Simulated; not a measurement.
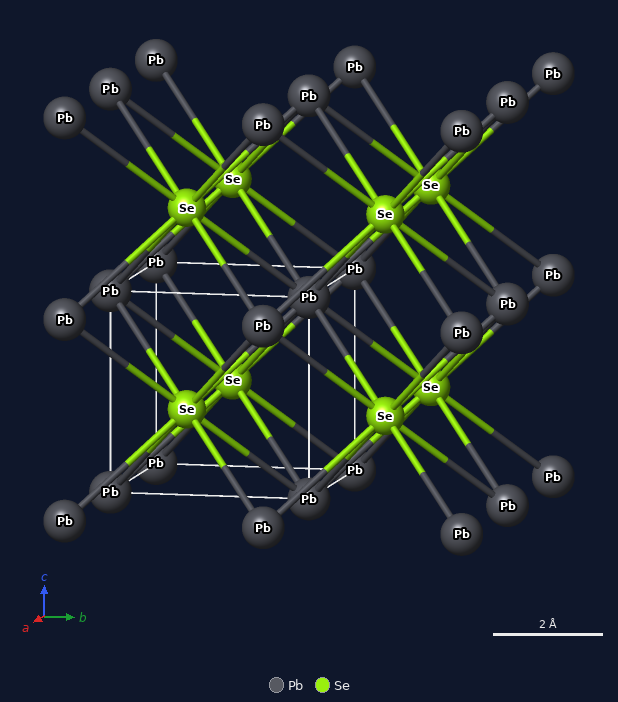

*The input geometry (ball-and-stick view of the cell of the calculation, repeated 2 × 2 × 2, seen slightly off an axis).*

Near neighbours in the crystal (not all of them lie inside the picture): Pb has 8 Se at 3.24 Å; Se has 8 Pb at 3.24 Å.

Run report: PbSe, single-point calculation

The run: single-point calculation of PbSe (Pm-3m, 2 atoms in the cell). Method and program: DFT, r2SCAN+rVV10, plane waves, PAW, no spin polarisation.

The structure was built on a prototype by a generator. The geometry comes from this level: r2scan-rvv10.

### What the program printed
```
scf.n_extra_bands = 4 over 15 filled bands (N_el = 30.0): the run solves 19 bands
Engine: dft, aarch64-unknown-linux-gnu
Pseudopotentials: kind: paw
Pseudopotential: Pb, paw, valence charge 14, recommended cutoff 500 eV (meta_gga), Pb.paw
Pseudopotential: Se, paw, valence charge 16, recommended cutoff 500 eV (meta_gga), Se.paw
Functional definition: r2SCAN+rVV10
  parameter k0 = 0.174
  parameter k1 = 0.065
  parameter a1 = 4.9479
  exchange = r2scan_x(k0 = k0, k1 = k1, a1 = a1)
  correlation = r2scan_c + rvv10(11.95, 0.0093)
Crystal: 2 atoms, lattice volume = 52.377 Å³
Basis set: ecut = 500 eV, 1357 PW (Γ), exchange–correlation on 128×128×128 points (64 copies of the dense FFT grid, shifted against one another)
Bands: 19, of which v1, the nominal top of the filled ones, is band 15 counted from 1 (14 counted from 0)
Symmetry: 48 space group operations
Space group: Pm-3m (ITA 221), of the structure as read, at distance tolerance 3.7e-5 Å
k-points: 35 of 512
Non-local potential: Pb, projectors of the file, l = 0: 2, l = 1: 2, l = 2: 2, l = 3: 2
Non-local potential: Se, projectors of the file, l = 0: 2, l = 1: 2, l = 2: 3, l = 3: 1
PAW form: soft (Blöchl's): semilocal exchange-correlation on the pseudo side does not see the compensation charge
rVV10 density: all electrons in the spheres
PAW frozen core: Pb, regenerated for the run's functional (the file was generated under x = pbe(κ = 0.804, μ = 0.2195149727645171), c = pbe(β = 0.06672455060314922))
PAW frozen core: Se, regenerated for the run's functional (the file was generated under x = pbe(κ = 0.804, μ = 0.2195149727645171), c = pbe(β = 0.06672455060314922))
PAW one-centre angular grid: Pb, 590 points (default); XC on 160 Gauss nodes
PAW one-centre angular grid: Se, 590 points (default); XC on 160 Gauss nodes
Initial density: superposition of atomic densities (neutral atoms: chi_scale 0, normalization atom), corrected by the library's trained network
Initial wavefunctions: pseudopotential atomic-orbital guess
Functional: x = r2scan, c = r2scan + rvv10(b = 11.95, C = 0.0093); τ floored in thin density (d = 2e-4 eV/Å³)
SCF iter   1: F=—  HF=-17395.273015 eV  |F-HF|=—  |Δ(HF+E_count)|=         —  Δρ=6.76e-3  dr2=3.70e-2  dr2_τ=4.14e-3  ethr=1.77e-3  ⟨swp⟩=6.6  Hψ=3376  notcnv=0
preconditioner: auto → Kerker (q_TF=auto, 2.486 Å⁻¹)  [metal: Δε(μ)=0.049 eV  Ē_g=16.272 eV  σ=0.030 eV  W_gap=0.35  n_scr=18 (ndim 8)  ℏωp=22.9 eV  f_vac=0.000  D(μ)=1.02/eV (n_scr^D=6)]
SCF iter   2: F=—  HF=-17395.277944 eV  |F-HF|=—  |Δ(HF+E_count)|=   4.93e-3  Δρ=3.50e-3  dr2=1.07e-2  dr2_τ=2.14e-4  ethr=1.23e-4  ⟨swp⟩=3.0  Hψ=1592  notcnv=0
preconditioner: auto → Resta (q_TF=auto, 2.486 Å⁻¹)  ε∞=3.0  [insulator: Δε(μ)=0.098 eV  Ē_g=16.255 eV  σ=0.030 eV  W_gap=0.54  n_scr=18 (ndim 8)  ℏωp=22.9 eV  f_vac=0.000  D(μ)=0.85/eV (n_scr^D=6)  ε∞_Penn≈3.0]
SCF iter   3: F=—  HF=-17395.276617 eV  |F-HF|=—  |Δ(HF+E_count)|=   1.33e-3  Δρ=9.33e-4  dr2=6.39e-4  dr2_τ=1.43e-5  ethr=3.55e-5  ⟨swp⟩=2.6  Hψ=1077  notcnv=0
SCF iter   4: F=—  HF=-17395.276663 eV  |F-HF|=—  |Δ(HF+E_count)|=   4.54e-5  Δρ=3.67e-4  dr2=3.78e-5  dr2_τ=1.54e-6  ethr=2.13e-6  ⟨swp⟩=2.6  Hψ=1255  notcnv=0
SCF iter   5: F=—  HF=-17395.276692 eV  |F-HF|=—  |Δ(HF+E_count)|=   2.91e-5  Δρ=7.52e-5  dr2=3.07e-6  dr2_τ=1.29e-7  ethr=1.26e-7  ⟨swp⟩=2.7  Hψ=1199  notcnv=0
SCF iter   6: F=-17395.276693 eV  HF=-17395.276692 eV  |F-HF|=6.27e-8  |Δ(HF+E_count)|=   7.54e-7  Δρ=1.44e-5  dr2=8.34e-8  dr2_τ=5.21e-9  ethr=3.33e-10  ⟨swp⟩=7.2  Hψ=4708  notcnv=0
SCF 1 converged in 6 iterations: F = -17395.276693 eV  dr2 = 8.34e-8
  greatest PAW one-centre occupation: 1.000 electrons in one spin orbital (limit 2), on the Se atom at site 1 (counted from 0), in its partial waves of l = 2
```

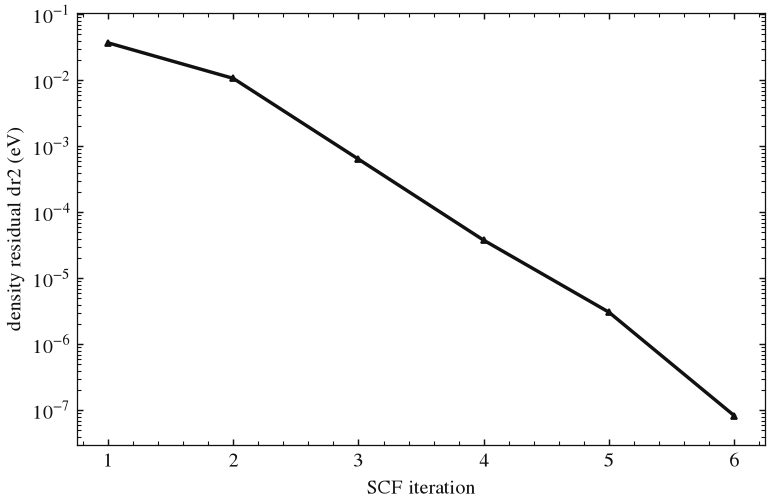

*Convergence of the self-consistent field: density residual dr2 against the SCF iteration.*

The residual falls at every step.

```
NSCF: frozen V_eff on 4 k-points
SCF converged after 6 iterations
Free energy (F): -17395.276693 eV
Harris-Foulkes:  -17395.276692 eV  (|F-HF|=6.27e-8)
Internal energy: -17395.274563 eV  (E = F + TS)
E sigma→0 (E₀):  -17395.275628 eV
Entropy (-TS):   -0.002129 eV (-1.065 meV/atom)
Fermi energy:    9.900212 eV
--- Per-component energies (eV) ---
  E_band       = -408.420081
  E_kinetic    = 405.411083
  E_local      = -3272.152212  (includes V_loc(G=0)·N_el)
  E_nonlocal   = -244.864183
  E_hartree    = 1535.215564
  E_xc         = -302.809818
  E_vxc        = -250.708453  (∫ρ·V_xc dr)
  E_paw        = -12356.096167  (= ΣΔE_a)
  E_vpaw       = -132.053488  (= ΣTr[D̂ρ^β])
  E_aug_tail   = -0.000197  (compensation charges beyond the density's cutoff)
  E_vtau       = 15.508166  (kinetic-family band-sum trace: ∫τ·v_τ [+ j·A + Jᵃ·Aᵃ] dr)
  E_ewald      = -3159.179366
  E_core_change = -0.799268  (= ΣΔE_core)
  E_smearing   = -0.002129  (= −TS)
  E_closure    = 0.000000  (closes the sum)
  Σ components = -17395.276693   (vs F -17395.276693, Δ=0.00e0)
--- Forces (eV/Å), atoms counted from 1 ---
  atom   1  Pb    -0.00000000     0.00000000     0.00000000
  atom   2  Se     0.00000000    -0.00000000     0.00000000
  max |Σ_I F_I| component: 1.38e-30 eV/Å
--- Stress (GPa, compression-positive) ---
       -0.239576      -0.000000       0.000000
        0.000000      -0.239576       0.000000
        0.000000       0.000000      -0.239576
  P = ⅓ Tr σ = -0.2396 GPa (-2.396 kbar)
--- Band table (eV; the first three rows and the last of 35) ---
  k-point 0: bands = ["-37.6776", "-37.6776", "-37.6776", "-37.6766", "-37.6766", "-7.7663", "-7.7663", "-7.5961", "-7.5961", "-7.5961", "-4.0536", "2.8026", "8.1989", "8.1989", "8.1989", "15.4634", "15.4634", "16.5357", "16.5357"]
  k-point 1: bands = ["-37.6777", "-37.6777", "-37.6776", "-37.6766", "-37.6765", "-7.7652", "-7.7475", "-7.6033", "-7.6033", "-7.5954", "-3.9280", "2.5136", "8.1694", "8.3431", "8.3431", "15.0053", "15.5876", "16.1060", "16.1060"]
  k-point 2: bands = ["-37.6777", "-37.6777", "-37.6776", "-37.6766", "-37.6762", "-7.7626", "-7.7023", "-7.6206", "-7.6206", "-7.5938", "-3.5786", "1.7667", "8.3268", "8.7396", "8.7396", "13.2715", "15.0840", "15.0840", "15.9498"]
  k-point 34: bands = ["-37.6780", "-37.6780", "-37.6780", "-37.6753", "-37.6753", "-7.7007", "-7.7007", "-7.7007", "-7.5534", "-7.5534", "-1.8718", "3.3507", "7.3147", "7.3147", "7.3147", "9.3580", "9.3580", "9.3580", "25.0644"]
```

### File bands.tsv
```
# k_distance	band_0	band_1	band_2	band_3	band_4	band_5	band_6	band_7	band_8	band_9	band_10	band_11	band_12	band_13	band_14	band_15	band_16	band_17	band_18
# fermi_ev = 9.900212
# lock_threshold_ev = 1e-6
# [0, 0, 0] at k_distance = 0.000000
# [0, 0.5, 0] at k_distance = 0.839657
# [0.5, 0.5, 0] at k_distance = 1.679313
# [0.5, 0.5, 0.5] at k_distance = 2.518970
# levels_relative_to = fermi_ev
# free_energy_ev = -17395.276693
# largest_residual_norms_ev = 4.720e-4 5.923e-4 6.932e-4 4.993e-4 7.306e-4 9.115e-4 1.061e-3 1.225e-3 1.152e-3 1.124e-3 8.644e-4 4.738e-4 5.303e-4 1.214e-3 1.040e-3 1.044e-3 1.157e-3 1.197e-3 2.303e-3
0.000000	-47.577854	-47.577854	-47.577854	-47.576814	-47.576814	-17.666542	-17.666542	-17.496277	-17.496277	-17.496277	-13.953837	-7.097658	-1.701302	-1.701302	-1.701302	5.563191	5.563191	6.635469	6.635469
0.839657	-47.578039	-47.578039	-47.577837	-47.576797	-47.575976	-17.658996	-17.545109	-17.545109	-17.539038	-17.491737	-12.779266	-9.374583	-0.387027	-0.387027	-0.225291	0.430929	3.662473	3.662473	6.945777
1.679313	-47.578247	-47.578030	-47.578030	-47.576375	-47.575548	-17.652539	-17.596617	-17.534579	-17.534579	-17.456251	-12.030501	-7.694910	-4.686939	-4.686939	-0.119573	4.537881	4.537881	5.400198	7.466480
2.518970	-47.578222	-47.578222	-47.578222	-47.575537	-47.575537	-17.600881	-17.600881	-17.600881	-17.453630	-17.453630	-11.772054	-6.549489	-2.585538	-2.585538	-2.585538	-0.542248	-0.542248	-0.542248	15.164162
```

### File rho_z.tsv
```
# z_ang	rho[e/angstrom^3]
# format = dft-planar-average/11
# lattice	3.741520566	0.000000000	0.000000000
# lattice	0.000000000	3.741520566	0.000000000
# lattice	0.000000000	0.000000000	3.741520566
# sites	2
# site	82	0.000000000	0.000000000	0.000000000
# site	34	1.870760283	1.870760283	1.870760283
0.000000	8.196222e-1
0.116923	7.902069e-1
0.233845	7.108090e-1
0.350768	6.028126e-1
0.467690	4.891224e-1
0.584613	3.877823e-1
0.701535	3.102717e-1
0.818458	2.615128e-1
0.935380	2.400651e-1
1.052303	2.408748e-1
1.169225	2.658575e-1
1.286148	3.288977e-1
1.403070	4.559508e-1
1.519993	6.780726e-1
1.636915	9.894824e-1
1.753838	1.291964e0
1.870760	1.421508e0
1.987683	1.291964e0
2.104605	9.894824e-1
2.221528	6.780726e-1
2.338450	4.559508e-1
2.455373	3.288977e-1
2.572295	2.658575e-1
2.689218	2.408748e-1
2.806140	2.400651e-1
2.923063	2.615128e-1
3.039985	3.102717e-1
3.156908	3.877823e-1
3.273830	4.891224e-1
3.390753	6.028126e-1
3.507676	7.108090e-1
3.624598	7.902069e-1
```

### File v_z.tsv
```
# z_ang	v_es[eV]	v_tot[eV]
# format = dft-planar-average/11
# xc	r2scan
# density_cutoff_ev	2500
# datasets	Pb=:simpson_from_first_knot:soft:shift=0	Se=:simpson_from_first_knot:soft:shift=0
# lattice	3.741520566	0.000000000	0.000000000
# lattice	0.000000000	3.741520566	0.000000000
# lattice	0.000000000	0.000000000	3.741520566
# sites	2
# site	82	0.000000000	0.000000000	0.000000000
# site	34	1.870760283	1.870760283	1.870760283
0.000000	1.928270e0	-9.858834e0
0.116923	2.001865e0	-9.588574e0
0.233845	2.245131e0	-9.224007e0
0.350768	2.718941e0	-8.452539e0
0.467690	3.490123e0	-7.414624e0
0.584613	4.595736e0	-6.106450e0
0.701535	5.977217e0	-4.473736e0
0.818458	7.400862e0	-2.908844e0
0.935380	8.417289e0	-1.734938e0
1.052303	8.725186e0	-1.439861e0
1.169225	8.539214e0	-1.633650e0
1.286148	8.320832e0	-1.996578e0
1.403070	8.250633e0	-2.122853e0
1.519993	8.259629e0	-2.335558e0
1.636915	8.291178e0	-2.488078e0
1.753838	8.315927e0	-2.505002e0
1.870760	8.326223e0	-2.626099e0
1.987683	8.315927e0	-2.505002e0
2.104605	8.291178e0	-2.488078e0
2.221528	8.259629e0	-2.335558e0
2.338450	8.250633e0	-2.122853e0
2.455373	8.320832e0	-1.996578e0
2.572295	8.539214e0	-1.633650e0
2.689218	8.725186e0	-1.439861e0
2.806140	8.417289e0	-1.734938e0
2.923063	7.400862e0	-2.908844e0
3.039985	5.977217e0	-4.473736e0
3.156908	4.595736e0	-6.106450e0
3.273830	3.490123e0	-7.414624e0
3.390753	2.718941e0	-8.452539e0
3.507676	2.245131e0	-9.224007e0
3.624598	2.001865e0	-9.588574e0
```

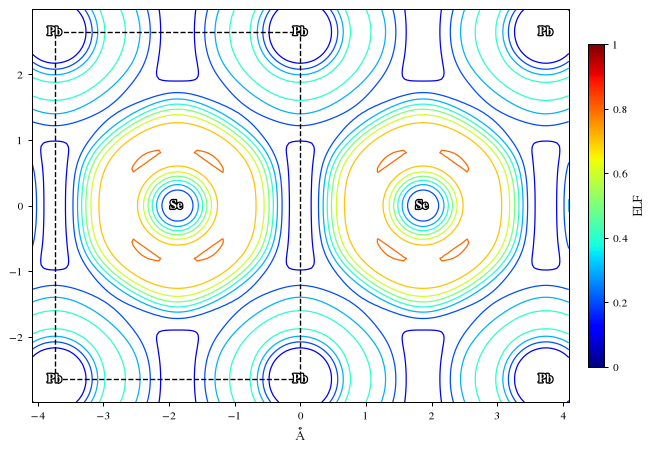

*Electron localisation function on the (110) plane of the conventional cell.*

The plane passes through Pb and Se nuclei. Pb–Se (3.24 Å): the ELF peaks at about 0.80 in the valence shell of Se, 0.9 Å from its nucleus, and drops to about 0.20 between the two atoms. Core electrons are frozen (PAW), so the fields are smoothed inside the atomic spheres.

This output came from the following input.

### Input file
```yaml
crystal:
  lattice:
    - [3.7415205657, 0.0, 0.0]
    - [0.0, 3.7415205657, 0.0]
    - [0.0, 0.0, 3.7415205657]
  atoms:
    - { symbol: Pb, position: [0.0, 0.0, 0.0] }
    - { symbol: Se, position: [0.5, 0.5, 0.5] }
kpoints:
  mp_grid: { grid: [8, 8, 8] }
  band_path:
    path: [[0.0, 0.0, 0.0], [0.0, 0.5, 0.0], [0.5, 0.5, 0.0], [0.5, 0.5, 0.5]]
    npoints: 1
hamiltonian:
  xc: r2scan
  dispersion: rvv10
scf:
  occupations: { method: fermi_dirac, width: 0.03 }
  n_extra_bands: 4
output:
  forces: true
  stress: true
  eigenvalues: true
  write_density: true
  write_potential: true
  elf: true
  volumetric_format: npy
```

Launch command:
```bash
dft run input.yaml --threads 2 --pin off --max-ram 2211MiB --backend cpu --events-out ev --progress --plain --runs-dir out
```

### Summary

```csv
quantity,value
outcome,converged
space group (tolerance 0.01 Å),Pm-3m (221)
electrons treated,30
free energy,−17395.2767 eV
Fermi energy,9.900 eV
band gap,none (metallic)
pressure,−0.24 GPa
largest force (length of the vector),under 0.001 eV/Å
hardware,"2 threads of Arm Neoverse N1, 60 GiB of memory available, shared host"
wall time,9.4 s (CPU time 18 s)
peak memory,0.56 GiB
```

### Notes

Spin–orbit coupling is left out, which matters for Pb.
